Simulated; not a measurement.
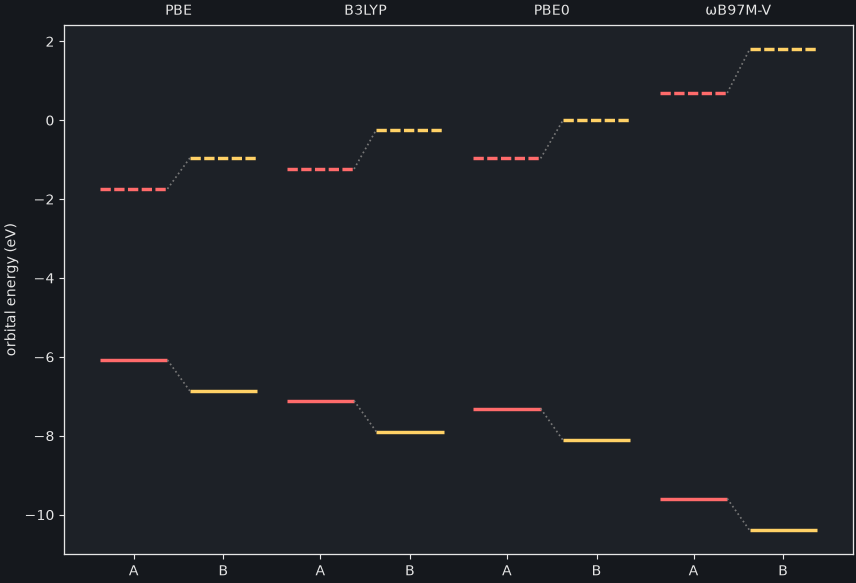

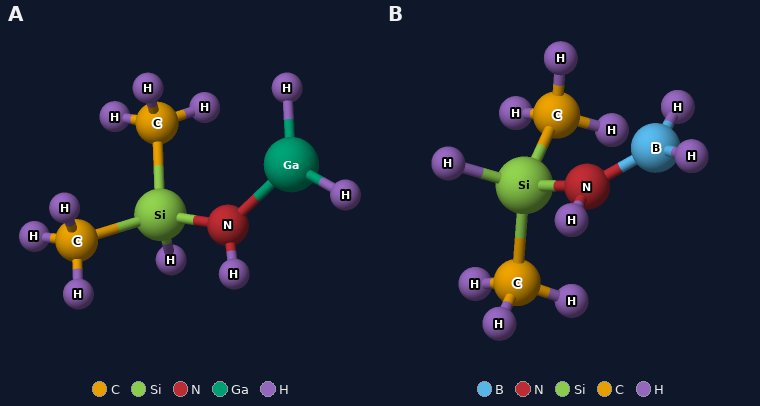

One change: A, C₂H₁₀GaNSi (SMILES C[SiH](C)[NH][GaH2]), becomes B, C₂H₁₀BNSi (SMILES BN[SiH](C)C). GaH₂ on N is replaced by BH₂. HOMO (solid) and LUMO (dashed) computed in def2-TZVPP at PBE0-D4/def2-TZVP geometries, both minima by their frequencies, gas phase. Empty levels above zero depend strongly on the basis.

### What does the change do to HOMO and LUMO?

PBE: the HOMO falls by 0.78 eV, the LUMO rises by 0.78 eV, and the separation goes from 4.34 to 5.91 eV. B3LYP: the HOMO falls by 0.79 eV, the LUMO rises by 1.00 eV, and the separation goes from 5.87 to 7.67 eV. PBE0: the HOMO falls by 0.80 eV, the LUMO rises by 0.97 eV, and the separation goes from 6.34 to 8.11 eV. ωB97M-V: the HOMO falls by 0.81 eV, the LUMO rises by 1.11 eV, and the separation goes from 10.28 to 12.19 eV.

### Do the functionals agree on the effect?

They agree on the direction for both levels; the HOMO shift lies between −0.81 and −0.78 eV and the LUMO shift between 0.78 and 1.11 eV, while the separations themselves differ by up to 6.3 eV between functionals.

Note: one conformer of each flexible molecule.
